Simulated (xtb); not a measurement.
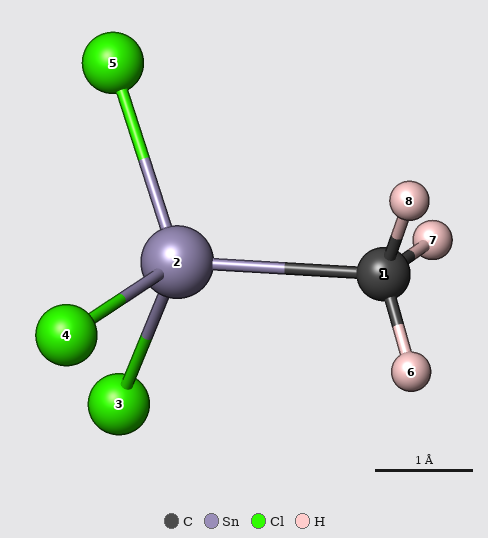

The input geometry (ball-and-stick view, seen at a tilt; atoms are numbered from 1 in the order of the input). Sticks mark near contacts. Bond lengths as drawn: Cl–Sn 2.23 to 2.33 Å, C–H 1.09 to 1.13 Å and C–Sn 2.16 Å.

## Run report: CH₃Cl₃Sn, geometry relaxation (part 1 of 3)

- system: CH₃Cl₃Sn
- method: GFN2-xTB (xtb 6.7.1 later snapshot)

Input file (input.xyz):
```
8
start
C     -0.87238000    -0.29925000     0.87583000
Sn     0.60921000     0.26816000    -0.58855000
Cl     2.46481000    -1.12256000    -0.34347000
Cl    -0.08691000    -0.13147000    -2.70216000
Cl     1.25315000     2.39582000    -0.36663000
H     -1.17105000    -1.33229000     0.73007000
H     -0.43978000    -0.11164000     1.90806000
H     -1.72245000     0.42297000     0.77575000
```

Run on 1 thread of Arm Neoverse V1, 24 GiB of memory available, shared host.

Launch command:
```bash
xtb input.xyz -c 0 --opt lax --gfn 2 > run.log 2> xtb.err
```

What the program printed:
```
* xtb version 6.7.1
   ID    Z sym.   atoms
    1    6 C      1
    2   50 Sn     2
    3   17 Cl     3-5
    4    1 H      6-8

           -------------------------------------------------
          |                Calculation Setup                |
           -------------------------------------------------

          program call               : xtb input.xyz -c 0 --opt lax --gfn 2
          coordinate file            : input.xyz
          omp threads                :                     1

           -------------------------------------------------
          |                 G F N 2 - x T B                 |
           -------------------------------------------------

      * Hamiltonian:
        H0-scaling (s, p, d)           1.850000    2.230000    2.230000
        zeta-weighting                 0.500000
      * Dispersion:
        s8                             2.700000
        a1                             0.520000
        a2                             5.000000
        s9                             5.000000
      * Repulsion:
        kExp                           1.500000    1.000000
        rExp                           1.000000
      * Coulomb:
        alpha                          2.000000
        third order                    shell-resolved
        anisotropic                    true
        a3                             3.000000
        a5                             4.000000
        cn-shift                       1.200000
        cn-exp                         4.000000
        max-rad                        5.000000

          ...................................................
          :                      SETUP                      :
          :.................................................:
          :  # basis functions                  47          :
          :  # atomic orbitals                  43          :
          :  # shells                           17          :
          :  # electrons                        32          :
          :  max. iterations                   250          :
          :  Hamiltonian                  GFN2-xTB          :
          :  restarted?                      false          :
          :  GBSA solvation                  false          :
          :  PC potential                    false          :
          :  electronic temp.          300.0000000     K    :
          :  accuracy                    1.0000000          :
          :  -> integral cutoff          0.2500000E+02      :
          :  -> integral neglect         0.1000000E-07      :
          :  -> SCF convergence          0.1000000E-05 Eh   :
          :  -> wf. convergence          0.1000000E-03 e    :
          :  Broyden damping             0.4000000          :
          :  net charge                          0          :
          :  unpaired electrons                  0          :
          ...................................................

 iter      E             dE          RMSdq      gap      omega  full diag
   1    -18.5486728 -0.185487E+02  0.859E+00    3.71       0.0  T
   2    -17.7053218  0.843351E+00  0.121E+01    5.20       1.0  T
   3    -19.5308430 -0.182552E+01  0.434E+00    3.66       1.0  T
   4    -19.5439388 -0.130958E-01  0.350E+00    3.58       1.0  T
   5    -19.5611426 -0.172038E-01  0.118E+00    3.59       1.0  T
   6    -19.5775875 -0.164449E-01  0.519E-01    3.49       1.0  T
   7    -19.5776629 -0.753797E-04  0.162E-01    3.49       1.0  T
   8    -19.5777598 -0.969162E-04  0.632E-02    3.51       1.0  T
   9    -19.5777692 -0.941612E-05  0.402E-02    3.50       1.0  T
  10    -19.5777708 -0.157483E-05  0.171E-02    3.50       2.1  T
  11    -19.5777676  0.312460E-05  0.217E-02    3.50       1.6  T
  12    -19.5777712 -0.360026E-05  0.518E-03    3.51       6.8  T
  13    -19.5777711  0.167792E-06  0.933E-03    3.51       3.8  T
  14    -19.5777713 -0.206867E-06  0.510E-03    3.51       6.9  T
  15    -19.5777714 -0.667782E-07  0.194E-03    3.51      18.2  T
  16    -19.5777714 -0.153310E-07  0.541E-04    3.51      65.4  T
  17    -19.5777714 -0.149367E-08  0.669E-05    3.51     528.6  T

   *** convergence criteria satisfied after 17 iterations ***

         #    Occupation            Energy/Eh            Energy/eV
      -------------------------------------------------------------
         1        2.0000           -1.0696123             -29.1056
       ...           ...                  ...                  ...
        10        2.0000           -0.4734262             -12.8826
        11        2.0000           -0.4537057             -12.3460
        12        2.0000           -0.4519620             -12.2985
        13        2.0000           -0.4458892             -12.1333
        14        2.0000           -0.4410725             -12.0022
        15        2.0000           -0.4365517             -11.8792
        16        2.0000           -0.4357968             -11.8586 (HOMO)
        17                         -0.3069668              -8.3530 (LUMO)
        18                         -0.1046081              -2.8465
        19                         -0.0853661              -2.3229
        20                         -0.0779376              -2.1208
        21                         -0.0168997              -0.4599
       ...                                ...                  ...
        43                          0.7318418              19.9144
      -------------------------------------------------------------
                  HL-Gap            0.1288299 Eh            3.5056 eV
             Fermi-level           -0.3713818 Eh          -10.1058 eV

 SCC (total)                   0 d,  0 h,  0 min,  0.010 sec
 SCC setup                      ...        0 min,  0.000 sec (  0.901%)
 Dispersion                     ...        0 min,  0.000 sec (  0.272%)
 classical contributions        ...        0 min,  0.000 sec (  0.072%)
 integral evaluation            ...        0 min,  0.001 sec ( 12.432%)
 iterations                     ...        0 min,  0.007 sec ( 65.218%)
 molecular gradient             ...        0 min,  0.002 sec ( 20.146%)
 printout                       ...        0 min,  0.000 sec (  0.818%)

         :::::::::::::::::::::::::::::::::::::::::::::::::::::
         ::                     SUMMARY                     ::
         :::::::::::::::::::::::::::::::::::::::::::::::::::::
         :: total energy             -19.523834614247 Eh    ::
         :: gradient norm              0.058951350380 Eh/a0 ::
         :: HOMO-LUMO gap              3.505640813827 eV    ::
         ::.................................................::
         :: SCC energy               -19.577754463420 Eh    ::
         :: -> isotropic ES           -0.003242213536 Eh    ::
         :: -> anisotropic ES          0.001010623424 Eh    ::
         :: -> anisotropic XC          0.004569836366 Eh    ::
         :: -> dispersion             -0.007523152309 Eh    ::
         :: repulsion energy           0.053919849173 Eh    ::
         :: add. restraining           0.000000000000 Eh    ::
         :: total charge              -0.000000000000 e     ::
         :::::::::::::::::::::::::::::::::::::::::::::::::::::

      -----------------------------------------------------------
     |                   =====================                   |
     |                        A N C O P T                        |
     |                   =====================                   |
     |               Approximate Normal Coordinate               |
     |                Rational Function Optimizer                |
      -----------------------------------------------------------

          ...................................................
          :                      SETUP                      :
          :.................................................:
          :   optimization level               lax          :
          :   max. optcycles                   200          :
          :   ANC micro-cycles                  20          :
          :   degrees of freedom                18          :
          :.................................................:
          :   RF solver                   davidson          :
          :   write xtbopt.log                true          :
          :   linear?                        false          :
          :   energy convergence         0.2000000E-04 Eh   :
          :   grad. convergence          0.2500000E-02 Eh/α :
          :   maximum RF displ.          1.0000000          :
          :   Hlow (freq-cutoff)         0.1000000E-01      :
          :   Hmax (freq-cutoff)         5.0000000          :
          :   S6 in model hess.         20.0000000          :
          ...................................................

generating ANC from exact Hessian ...
Using Lindh-Hessian (1995)
 Shifting diagonal of input Hessian by    9.3545528465391169E-003
 Lowest  eigenvalues of input Hessian
    0.000000    0.000000    0.000000    0.000000    0.000000    0.000000
    0.010000    0.010022    0.010134    0.010661    0.010705    0.010770
    0.016292    0.017998    0.043357    0.087336    0.099925    0.111558
 Highest eigenvalues
    0.130361    0.168275    0.204523    0.588125    0.929039    1.071791

........................................................................
.............................. CYCLE    1 ..............................
........................................................................

 iter      E             dE          RMSdq      gap      omega  full diag
   1    -19.5777714 -0.195778E+02  0.158E-04    3.51       0.0  T
   2    -19.5777714  0.815952E-10  0.935E-05    3.51     378.3  T
   3    -19.5777714 -0.492406E-11  0.120E-04    3.51     293.5  T
     SCC iter.                  ...        0 min,  0.001 sec
     gradient                   ...        0 min,  0.002 sec
 * total energy  :   -19.5238346 Eh     change        0.1348468E-09 Eh
   gradient norm :     0.0589511 Eh/α   predicted     0.0000000E+00 (-100.00%)
   displ. norm   :     0.3320829 α      lambda       -0.1214113E-01
   maximum displ.:     0.1574154 α      in ANC's #13, #6, #9, ...

........................................................................
.............................. CYCLE    2 ..............................
........................................................................

 iter      E             dE          RMSdq      gap      omega  full diag
   1    -19.5846728 -0.195847E+02  0.193E+00    3.05       0.0  T
   2    -19.5863064 -0.163360E-02  0.806E-01    2.99       1.0  T
   3    -19.5862416  0.647647E-04  0.465E-01    3.04       1.0  T
   4    -19.5864014 -0.159827E-03  0.364E-01    2.99       1.0  T
   5    -19.5865364 -0.134983E-03  0.145E-01    3.00       1.0  T
   6    -19.5867207 -0.184259E-03  0.105E-01    3.01       1.0  T
   7    -19.5867457 -0.250467E-04  0.517E-02    3.02       1.0  T
   8    -19.5867495 -0.375778E-05  0.425E-02    3.02       1.0  T
   9    -19.5867516 -0.212110E-05  0.197E-02    3.02       1.8  T
  10    -19.5867528 -0.119521E-05  0.103E-02    3.02       3.4  T
  11    -19.5867530 -0.174083E-06  0.413E-03    3.02       8.6  T
  12    -19.5867530 -0.428220E-07  0.587E-04    3.02      60.3  T
  13    -19.5867530 -0.323514E-09  0.251E-04    3.02     140.9  T
     SCC iter.                  ...        0 min,  0.005 sec
     gradient                   ...        0 min,  0.002 sec
 * total energy  :   -19.5286050 Eh     change       -0.4770377E-02 Eh
   gradient norm :     0.0259229 Eh/α   predicted    -0.6740020E-02 (  41.29%)
   displ. norm   :     0.1940345 α      lambda       -0.2440853E-02
   maximum displ.:     0.0936811 α      in ANC's #4, #7, #8, ...

........................................................................
.............................. CYCLE    3 ..............................
........................................................................

 iter      E             dE          RMSdq      gap      omega  full diag
   1    -19.5900447 -0.195900E+02  0.104E+00    2.92       0.0  T
   2    -19.5903883 -0.343647E-03  0.414E-01    2.96       1.0  T
   3    -19.5903480  0.402934E-04  0.219E-01    2.93       1.0  T
   4    -19.5902082  0.139831E-03  0.153E-01    2.96       1.0  T
   5    -19.5903966 -0.188352E-03  0.638E-02    2.94       1.0  T
   6    -19.5904240 -0.274111E-04  0.495E-02    2.94       1.0  T
   7    -19.5904290 -0.504918E-05  0.133E-02    2.94       2.7  T
   8    -19.5904295 -0.515848E-06  0.832E-03    2.95       4.2  T
   9    -19.5904297 -0.183345E-06  0.437E-03    2.95       8.1  T
  10    -19.5904298 -0.545903E-07  0.243E-03    2.95      14.5  T
  11    -19.5904298 -0.162339E-07  0.152E-03    2.95      23.3  T
  12    -19.5904298 -0.445684E-08  0.291E-04    2.95     121.7  T
  13    -19.5904298 -0.871658E-10  0.974E-05    2.95     363.0  T
     SCC iter.                  ...        0 min,  0.005 sec
     gradient                   ...        0 min,  0.002 sec
 * total energy  :   -19.5295241 Eh     change       -0.9191234E-03 Eh
   gradient norm :     0.0084867 Eh/α   predicted    -0.1266375E-02 (  37.78%)
   displ. norm   :     0.1219200 α      lambda       -0.6462488E-03
   maximum displ.:     0.0757568 α      in ANC's #7, #6, #4, ...

........................................................................
.............................. CYCLE    4 ..............................
........................................................................

 iter      E             dE          RMSdq      gap      omega  full diag
   1    -19.5905654 -0.195906E+02  0.622E-01    3.04       0.0  T
   2    -19.5906154 -0.499840E-04  0.351E-01    3.06       1.0  T
   3    -19.5905801  0.353325E-04  0.217E-01    3.04       1.0  T
   4    -19.5906864 -0.106339E-03  0.902E-02    3.05       1.0  T
   5    -19.5906927 -0.627855E-05  0.273E-02    3.05       1.3  T
   6    -19.5906897  0.302219E-05  0.233E-02    3.05       1.5  T
   7    -19.5906945 -0.478700E-05  0.133E-02    3.05       2.6  T
   8    -19.5906947 -0.178975E-06  0.893E-03    3.05       4.0  T
   9    -19.5906947 -0.978832E-07  0.398E-03    3.05       8.9  T
  10    -19.5906948 -0.559183E-07  0.156E-03    3.05      22.6  T
  11    -19.5906948 -0.611249E-08  0.343E-04    3.05     103.1  T
  12    -19.5906948 -0.156536E-09  0.220E-04    3.05     161.0  T
     SCC iter.                  ...        0 min,  0.004 sec
     gradient                   ...        0 min,  0.002 sec
 * total energy  :   -19.5297182 Eh     change       -0.1940907E-03 Eh
   gradient norm :     0.0045127 Eh/α   predicted    -0.3279267E-03 (  68.96%)
   displ. norm   :     0.0625048 α      lambda       -0.1499120E-03
   maximum displ.:     0.0391263 α      in ANC's #7, #8, #4, ...

........................................................................
.............................. CYCLE    5 ..............................
........................................................................

 iter      E             dE          RMSdq      gap      omega  full diag
   1    -19.5902594 -0.195903E+02  0.324E-01    3.06       0.0  T
   2    -19.5902657 -0.630112E-05  0.160E-01    3.05       1.0  T
   3    -19.5902461  0.196737E-04  0.170E-01    3.07       1.0  T
   4    -19.5902913 -0.452399E-04  0.423E-02    3.06       1.0  T
   5    -19.5902916 -0.298901E-06  0.237E-02    3.06       1.5  T
   6    -19.5902905  0.105998E-05  0.101E-02    3.06       3.5  T
   7    -19.5902922 -0.167830E-05  0.444E-03    3.06       8.0  T
   8    -19.5902923 -0.392941E-07  0.225E-03    3.06      15.7  T
   9    -19.5902923 -0.753069E-08  0.125E-03    3.06      28.3  T
  10    -19.5902923 -0.572371E-08  0.608E-04    3.06      58.1  T
  11    -19.5902923 -0.102432E-08  0.136E-04    3.06     260.0  T
     SCC iter.                  ...        0 min,  0.004 sec
     gradient                   ...        0 min,  0.002 sec
 * total energy  :   -19.5297729 Eh     change       -0.5466465E-04 Eh
   gradient norm :     0.0011272 Eh/α   predicted    -0.7524767E-04 (  37.65%)
   displ. norm   :     0.0436614 α      lambda       -0.2373064E-04
   maximum displ.:     0.0212470 α      in ANC's #9, #6, #8, ...

........................................................................
.............................. CYCLE    6 ..............................
........................................................................
```

Cost: the xtb run behind this (8 atoms in its input) took 0.08 s on one thread of Arm Neoverse V1. The machine was shared, so the time is rough.
